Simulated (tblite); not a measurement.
**Geometry relaxation, with input and output: C5H14Si2 (part 1 of 4)**

The run: geometry relaxation of C5H14Si2. Method and program: GFN2-xTB geometry optimisation, gas phase (tblite 0.8.0).

It belongs to a series of runs on one base structure; here: C replaced by Si.

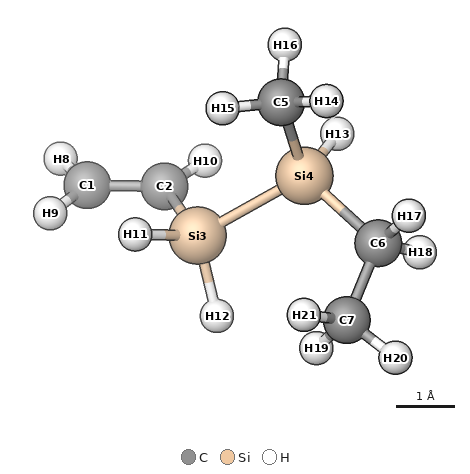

Figure 1. The structure as given in the input (ball-and-stick view, seen at a tilt; atoms are numbered from 1 in the order of the input).

Input file:
```
{"job": {"kind": "relax", "xc": "GFN2-xTB", "basis": "xTB"}, "charge": 0, "multiplicity": 1}
C      3.755300     0.084600    -0.643000
C      2.489400     0.226000    -1.095800
Si     1.196500     0.483100     0.199500
Si    -0.717900    -0.476200    -0.493500
C     -0.912300    -2.210000     0.201700
C     -2.227100     0.519200    -0.084100
C     -2.036900     1.482900     1.052200
H      4.600600    -0.067200    -1.294300
H      3.928300     0.138900     0.445000
H      2.217300     0.181600    -2.123100
H      1.670100    -0.081500     1.469100
H      0.973600     1.928900     0.360700
H     -0.623900    -0.607000    -1.953500
H     -1.971900    -2.417400     0.441500
H     -0.224300    -2.424200     1.029500
H     -0.670200    -2.915100    -0.626400
H     -3.071000    -0.171100     0.147700
H     -2.470500     1.093000    -1.001800
H     -1.192500     2.184400     0.817100
H     -2.944300     2.097600     1.140500
H     -1.777200     0.966300     2.010600
```

The first line tells a small driver script what to run in tblite; the rest is the geometry in Å.

Hardware: 1 CPU thread, shared host.

Launch command:
```bash
OMP_NUM_THREADS=1 python <driver script> task.json out
```

What the program printed:
```
step      E/eV     max force
  0    -577.21433    2.316
  1    -577.35193    1.721
  2    -577.41284    0.585
  3    -577.45453    0.529
  4    -577.51416    0.388
  5    -577.53679    0.383
  6    -577.56070    0.320
  7    -577.57720    0.357
  8    -577.59416    0.257
  9    -577.60579    0.226
 10    -577.61452    0.184
 11    -577.62068    0.190
 12    -577.62547    0.164
 13    -577.62906    0.138
 14    -577.63175    0.123
 15    -577.63416    0.124
 16    -577.63689    0.139
 17    -577.63992    0.146
 18    -577.64266    0.112
 19    -577.64477    0.097
 20    -577.64642    0.115
 21    -577.64784    0.141
 22    -577.64903    0.110
 23    -577.64993    0.054
 24    -577.65060    0.057
 25    -577.65127    0.098
 26    -577.65212    0.123
 27    -577.65311    0.106
 28    -577.65406    0.063
 29    -577.65482    0.059
 30    -577.65549    0.087
 31    -577.65619    0.098
 32    -577.65700    0.082
 33    -577.65788    0.073
 34    -577.65882    0.072
 35    -577.65979    0.087
 36    -577.66075    0.092
 37    -577.66165    0.072
 38    -577.66247    0.077
 39    -577.66321    0.062
 40    -577.66393    0.060
 41    -577.66481    0.077
 42    -577.66603    0.125
 43    -577.66778    0.172
 44    -577.66990    0.167
 45    -577.67200    0.097
 46    -577.67380    0.101
 47    -577.67557    0.107
 48    -577.67787    0.185
 49    -577.68075    0.208
 50    -577.68287    0.145
 51    -577.68140    0.215
 52    -577.68501    0.070
 53    -577.68570    0.056
 54    -577.68760    0.064
 55    -577.68880    0.080
 56    -577.69055    0.081
 57    -577.69212    0.098
 58    -577.69419    0.105
 59    -577.69698    0.167
 60    -577.69279    0.430
 61    -577.70279    0.140
 62    -577.70615    0.116
 63    -577.71273    0.243
 64    -577.71643    0.106
 65    -577.71869    0.101
 66    -577.72328    0.325
 67    -577.72757    0.079
 68    -577.72861    0.081
 69    -577.73066    0.128
 70    -577.73220    0.098
 71    -577.73559    0.057
 72    -577.73605    0.098
 73    -577.73663    0.066
 74    -577.73772    0.050
 75    -577.73842    0.077
 76    -577.73946    0.096
 77    -577.74018    0.076
 78    -577.74079    0.051
 79    -577.74123    0.051
 80    -577.74163    0.056
 81    -577.74204    0.058
 82    -577.74254    0.048
 83    -577.74310    0.046
 84    -577.74369    0.063
 85    -577.74418    0.067
 86    -577.74470    0.052
 87    -577.74516    0.054
 88    -577.74559    0.055
 89    -577.74600    0.072
 90    -577.74652    0.077
 91    -577.74715    0.060
 92    -577.74772    0.041
 93    -577.74809    0.042
 94    -577.74833    0.046
 95    -577.74856    0.037
 96    -577.74887    0.033
 97    -577.74911    0.026
 98    -577.74923    0.024
 99    -577.74931    0.024
100    -577.74938    0.022
101    -577.74946    0.023
102    -577.74955    0.021
103    -577.74962    0.021
104    -577.74970    0.019
105    -577.74979    0.020
106    -577.74988    0.024
107    -577.74995    0.020
108    -577.74999    0.019
109    -577.75002    0.018
110    -577.75007    0.018
111    -577.75014    0.022
112    -577.75024    0.021
113    -577.75033    0.022
114    -577.75042    0.022
115    -577.75052    0.025
116    -577.75062    0.023
117    -577.75070    0.018
118    -577.75076    0.018
119    -577.75084    0.025
120    -577.75096    0.040
121    -577.75113    0.044
122    -577.75129    0.031
123    -577.75139    0.025
124    -577.75145    0.017
125    -577.75150    0.018
126    -577.75158    0.016
127    -577.75166    0.015
128    -577.75173    0.020
129    -577.75181    0.019
130    -577.75192    0.020
131    -577.75205    0.018
132    -577.75219    0.022
133    -577.75233    0.031
134    -577.75250    0.037
135    -577.75271    0.043
136    -577.75290    0.030
137    -577.75305    0.027
138    -577.75319    0.025
139    -577.75331    0.029
140    -577.75344    0.025
141    -577.75352    0.025
142    -577.75359    0.019
143    -577.75365    0.014
144    -577.75368    0.012
145    -577.75371    0.010
```

Trajectory as extended XYZ (Å, eV, eV/Å), 39 of the 146 frames kept, from step=0 to step=145:
```
21
Properties=species:S:1:pos:R:3:forces:R:3 step=0 energy=-577.21433
C     3.7553    0.0846   -0.6430   -1.2490   0.1910  -0.2400
C     2.4894    0.2260   -1.0958    1.9600  -0.1440   1.2260
Si    1.1965    0.4831    0.1995   -0.2980   0.4530   0.5860
Si   -0.7179   -0.4762   -0.4935    0.5650  -0.5630  -0.4750
C    -0.9123   -2.2100    0.2017   -0.2440  -1.1150  -0.6110
C    -2.2271    0.5192   -0.0841   -1.1390  -0.0330  -0.5220
C    -2.0369    1.4829    1.0522    0.5940   0.8800   0.5340
H     4.6006   -0.0672   -1.2943    0.0790  -0.0390   0.0930
H     3.9283    0.1389    0.4450    0.1280  -0.0800  -0.9100
H     2.2173    0.1816   -2.1231    0.1740  -0.0310  -0.5510
H     1.6701   -0.0815    1.4691    0.0930   0.1270   0.0590
H     0.9736    1.9289    0.3607    0.2530   0.0560   0.0910
H    -0.6239   -0.6070   -1.9535   -0.1910  -0.0540  -0.2780
H    -1.9719   -2.4174    0.4415    0.7430   0.0000   0.2830
H    -0.2243   -2.4242    1.0295   -0.5870  -0.0160  -0.2170
H    -0.6702   -2.9151   -0.6264   -0.0380   0.3000   0.7220
H    -3.0710   -0.1711    0.1477    0.3240   0.6090  -0.2730
H    -2.4705    1.0930   -1.0018   -0.2700  -0.2450   0.5520
H    -1.1925    2.1844    0.8171   -0.7750  -0.5720   0.2960
H    -2.9443    2.0976    1.1405    0.3170  -0.2210   0.4290
H    -1.7772    0.9663    2.0106   -0.4370   0.4960  -0.7920
21
Properties=species:S:1:pos:R:3:forces:R:3 step=4 energy=-577.51416
C     3.7635    0.0863   -0.6592   -0.2180   0.0300  -0.0410
C     2.5125    0.2307   -1.0644    0.2060   0.0430   0.1830
Si    1.1854    0.5118    0.2335   -0.0150  -0.0870  -0.1320
Si   -0.7057   -0.5119   -0.5266   -0.0390   0.2580  -0.1290
C    -0.9184   -2.2492    0.1737   -0.0380  -0.0490  -0.1470
C    -2.2393    0.5256   -0.0939   -0.2040  -0.1250  -0.3050
C    -2.0417    1.5007    1.0437    0.0580   0.1130   0.0910
H     4.6120   -0.0732   -1.2905    0.2030  -0.0770  -0.2810
H     3.9568    0.1321    0.3934    0.2940  -0.0110   0.2140
H     2.2586    0.1817   -2.1137    0.0500   0.0290  -0.0310
H     1.6826   -0.0658    1.4860    0.0540   0.1270   0.1170
H     1.0027    1.9541    0.3756    0.1560   0.1860   0.1140
H    -0.6454   -0.6163   -1.9957   -0.1280  -0.0680  -0.1230
H    -1.9366   -2.4323    0.4784   -0.2120  -0.1550   0.0530
H    -0.2763   -2.4337    1.0180    0.1630  -0.0840   0.2290
H    -0.6596   -2.9481   -0.6059    0.0110  -0.3580  -0.0180
H    -3.0804   -0.1319    0.1312   -0.0570   0.0420   0.0070
H    -2.5176    1.0920   -0.9808   -0.1250   0.0590  -0.0630
H    -1.2204    2.1719    0.8324    0.0720   0.1840  -0.0630
H    -2.9311    2.0961    1.1943   -0.2470   0.1540   0.0830
H    -1.8106    0.9961    1.9698    0.0170  -0.2120   0.2420
21
Properties=species:S:1:pos:R:3:forces:R:3 step=8 energy=-577.59416
C     3.7912    0.0850   -0.6623    0.2460  -0.0330   0.0650
C     2.5360    0.2426   -1.0420    0.0650  -0.0040  -0.0310
Si    1.1821    0.5244    0.2370    0.0610   0.0540  -0.0400
Si   -0.7191   -0.5070   -0.5629   -0.1410  -0.1570   0.1190
C    -0.9231   -2.2781    0.1560    0.0070   0.0230   0.1040
C    -2.2660    0.5377   -0.1173   -0.0050   0.1640   0.1720
C    -2.0534    1.5133    1.0479   -0.0880  -0.0690  -0.0140
H     4.6299   -0.0864   -1.3267   -0.1540   0.0110   0.0040
H     4.0292    0.1252    0.3901    0.1530  -0.0180  -0.0560
H     2.2923    0.1896   -2.0987   -0.0090   0.0530   0.1020
H     1.6949   -0.0276    1.5106   -0.0760   0.1340  -0.0840
H     1.0519    1.9902    0.4052    0.0950  -0.1430   0.0270
H    -0.6832   -0.6346   -2.0415   -0.0890  -0.0260   0.0750
H    -1.9419   -2.4676    0.4955    0.0700  -0.0170  -0.2050
H    -0.2880   -2.4472    1.0276    0.0190   0.0810  -0.1730
H    -0.6570   -3.0273   -0.5905   -0.1040   0.0810   0.1630
H    -3.1064   -0.1127    0.1247   -0.0250  -0.0380   0.0080
H    -2.5715    1.1095   -0.9928   -0.0070   0.0580  -0.0240
H    -1.2299    2.1952    0.8320   -0.1620  -0.0680   0.0560
H    -2.9509    2.1118    1.2333    0.1070  -0.1010  -0.1030
H    -1.8259    0.9809    1.9743    0.0380   0.0160  -0.1630
21
Properties=species:S:1:pos:R:3:forces:R:3 step=11 energy=-577.62068
C     3.8178    0.0822   -0.6557   -0.0770   0.0090  -0.0630
C     2.5600    0.2464   -1.0311   -0.0020  -0.0050   0.0970
Si    1.1863    0.5293    0.2271   -0.0530  -0.0670  -0.0510
Si   -0.7392   -0.5129   -0.5623    0.0330   0.0390   0.0590
C    -0.9257   -2.2848    0.1584   -0.0270   0.0820  -0.0390
C    -2.2834    0.5531   -0.1165    0.0720  -0.1570  -0.0780
C    -2.0635    1.5127    1.0513   -0.0350  -0.0460  -0.1000
H     4.6247   -0.0917   -1.3477    0.0960  -0.0190  -0.0410
H     4.0791    0.1204    0.3897    0.1020  -0.0240  -0.0430
H     2.3017    0.1996   -2.0843    0.0820   0.0260   0.0700
H     1.6897    0.0040    1.5104   -0.0530   0.0350  -0.0190
H     1.0822    1.9880    0.4198    0.0230  -0.0270  -0.0250
H    -0.7099   -0.6452   -2.0450   -0.0860  -0.0140   0.1370
H    -1.9443   -2.4840    0.4763   -0.0510   0.0150   0.0190
H    -0.2813   -2.4425    1.0185    0.0010   0.0620   0.0270
H    -0.6684   -3.0495   -0.5682    0.0350   0.0610  -0.0630
H    -3.1176   -0.1103    0.1242   -0.0120   0.0660  -0.0150
H    -2.5891    1.1229   -0.9993    0.0300  -0.0110   0.1290
H    -1.2492    2.2000    0.8361   -0.0080  -0.0140   0.0210
H    -2.9549    2.1092    1.2331   -0.0760  -0.0210   0.0340
H    -1.8239    0.9700    1.9646    0.0060   0.0120  -0.0570
21
Properties=species:S:1:pos:R:3:forces:R:3 step=15 energy=-577.63416
C     3.8328    0.0799   -0.6593    0.0920  -0.0230   0.0070
C     2.5710    0.2463   -1.0152    0.0360  -0.0200  -0.0390
Si    1.1806    0.5246    0.2193    0.0640   0.0430   0.0570
Si   -0.7424   -0.5112   -0.5540   -0.0210  -0.0180   0.0080
C    -0.9314   -2.2802    0.1574   -0.0010  -0.0100   0.0300
C    -2.2848    0.5439   -0.1212   -0.0500   0.0860   0.0740
C    -2.0733    1.5071    1.0429    0.0030   0.0120   0.0700
H     4.6333   -0.0958   -1.3631   -0.0080   0.0190  -0.0130
H     4.1215    0.1127    0.3793    0.0370  -0.0300  -0.0170
H     2.3194    0.2093   -2.0681    0.0120   0.0050  -0.0270
H     1.6766    0.0234    1.5094   -0.0310  -0.0470   0.0620
H     1.0995    1.9820    0.4202   -0.0320   0.0230  -0.0560
H    -0.7390   -0.6532   -2.0256   -0.0380  -0.0100  -0.0450
H    -1.9516   -2.4872    0.4707    0.0180   0.0330   0.0310
H    -0.2820   -2.4282    1.0171   -0.0650   0.0100   0.0210
H    -0.6670   -3.0444   -0.5687    0.0340   0.0850  -0.0400
H    -3.1280   -0.1035    0.1208   -0.0290  -0.0520  -0.0190
H    -2.5917    1.1278   -0.9882    0.0240  -0.0110  -0.0830
H    -1.2609    2.2000    0.8386   -0.0170   0.0060  -0.0460
H    -2.9687    2.0988    1.2359   -0.0130  -0.0750  -0.0150
H    -1.8227    0.9647    1.9513   -0.0140  -0.0240   0.0400
21
Properties=species:S:1:pos:R:3:forces:R:3 step=19 energy=-577.64477
C     3.8609    0.0727   -0.6645   -0.0130  -0.0070  -0.0120
C     2.5937    0.2412   -1.0053    0.0260   0.0090   0.0020
Si    1.1914    0.5258    0.2230    0.0470  -0.0260  -0.0280
Si   -0.7485   -0.5055   -0.5453    0.0010   0.0470  -0.0250
C    -0.9380   -2.2737    0.1614    0.0150   0.0830   0.0200
C    -2.2969    0.5459   -0.1168    0.0320  -0.0460  -0.0560
C    -2.0824    1.5032    1.0495   -0.0480  -0.0510  -0.0310
H     4.6467   -0.0954   -1.3853    0.0220   0.0130  -0.0230
H     4.1730    0.0960    0.3669   -0.0040  -0.0340   0.0130
H     2.3410    0.2194   -2.0597   -0.0040  -0.0130   0.0110
H     1.6556    0.0273    1.5276   -0.0100  -0.0280   0.0240
H     1.1060    1.9858    0.4033   -0.0250   0.0150  -0.0450
H    -0.7782   -0.6631   -2.0165    0.0070   0.0140  -0.0310
H    -1.9573   -2.4825    0.4751    0.0130  -0.0240  -0.0500
H    -0.2980   -2.4140    1.0272    0.0090  -0.0560   0.0250
H    -0.6553   -3.0161   -0.5808   -0.0240   0.0210   0.0810
H    -3.1436   -0.1062    0.1117    0.0350   0.0310  -0.0170
H    -2.5865    1.1276   -0.9940   -0.0070  -0.0100   0.0210
H    -1.2770    2.2022    0.8299   -0.0840  -0.0170   0.0450
H    -2.9905    2.0727    1.2395    0.0080   0.0380   0.0640
H    -1.8248    0.9537    1.9527    0.0040   0.0400   0.0130
21
Properties=species:S:1:pos:R:3:forces:R:3 step=23 energy=-577.64993
C     3.8766    0.0673   -0.6686    0.0170  -0.0040  -0.0060
C     2.6082    0.2398   -1.0018   -0.0070  -0.0090   0.0010
Si    1.2034    0.5236    0.2229   -0.0300   0.0010   0.0050
Si   -0.7464   -0.4957   -0.5476    0.0450  -0.0170  -0.0050
C    -0.9379   -2.2587    0.1691    0.0090  -0.0320   0.0150
C    -2.2989    0.5433   -0.1209   -0.0110   0.0340   0.0260
C    -2.0954    1.4951    1.0509   -0.0050   0.0390   0.0320
H     4.6566   -0.0922   -1.3988    0.0140   0.0030   0.0110
H     4.1953    0.0806    0.3618   -0.0070  -0.0260  -0.0160
H     2.3503    0.2215   -2.0550    0.0030   0.0010   0.0010
H     1.6435    0.0236    1.5390   -0.0030   0.0120  -0.0420
H     1.1035    1.9880    0.3849   -0.0020  -0.0400  -0.0270
H    -0.7941   -0.6643   -2.0192    0.0290   0.0210   0.0000
H    -1.9580   -2.4825    0.4680   -0.0160   0.0400  -0.0160
H    -0.3049   -2.4167    1.0375    0.0040   0.0220   0.0240
H    -0.6526   -2.9986   -0.5723    0.0250  -0.0210   0.0080
H    -3.1461   -0.1060    0.1032   -0.0010  -0.0480  -0.0240
H    -2.5860    1.1272   -0.9960   -0.0170   0.0280  -0.0040
H    -1.2993    2.2018    0.8334    0.0070   0.0360   0.0110
H    -3.0006    2.0654    1.2531   -0.0380  -0.0160   0.0150
H    -1.8260    0.9545    1.9559   -0.0130  -0.0260  -0.0100
21
Properties=species:S:1:pos:R:3:forces:R:3 step=27 energy=-577.65311
C     3.8883    0.0623   -0.6733   -0.0220  -0.0130   0.0070
C     2.6176    0.2357   -0.9987    0.0100  -0.0180  -0.0210
Si    1.2061    0.5197    0.2195    0.0280  -0.0230  -0.0470
Si   -0.7399   -0.4921   -0.5485   -0.1040   0.0020   0.0220
C    -0.9349   -2.2538    0.1768    0.0020   0.0180  -0.0350
C    -2.3012    0.5473   -0.1203    0.0210  -0.0110  -0.0220
C    -2.1068    1.4970    1.0577   -0.0060  -0.0370  -0.0220
H     4.6679   -0.0891   -1.4058   -0.0080   0.0000   0.0030
H     4.2094    0.0621    0.3555    0.0050  -0.0090   0.0180
H     2.3573    0.2236   -2.0512    0.0020   0.0120  -0.0180
H     1.6349    0.0243    1.5363    0.0260  -0.0010   0.0200
H     1.1010    1.9806    0.3644   -0.0020   0.0400  -0.0040
H    -0.7957   -0.6587   -2.0199    0.0320   0.0100   0.0060
H    -1.9622   -2.4707    0.4578    0.0260   0.0190   0.0150
H    -0.3094   -2.4119    1.0517   -0.0460   0.0330   0.0000
H    -0.6435   -2.9936   -0.5625    0.0260  -0.0310   0.0160
H    -3.1442   -0.1160    0.0906    0.0480   0.0360   0.0040
H    -2.5897    1.1341   -0.9949    0.0060  -0.0010   0.0300
H    -1.3154    2.2116    0.8411   -0.0380   0.0050   0.0280
H    -3.0184    2.0562    1.2673    0.0030  -0.0310  -0.0060
H    -1.8303    0.9484    1.9558   -0.0090   0.0010   0.0040
```

Run time: the GFN2-xTB geometry optimisation behind this (21 atoms in its input) took 1.1 s (wall time) on one thread of Arm Neoverse V2, with a peak memory of 0.18 GiB. The machine was shared with other jobs.
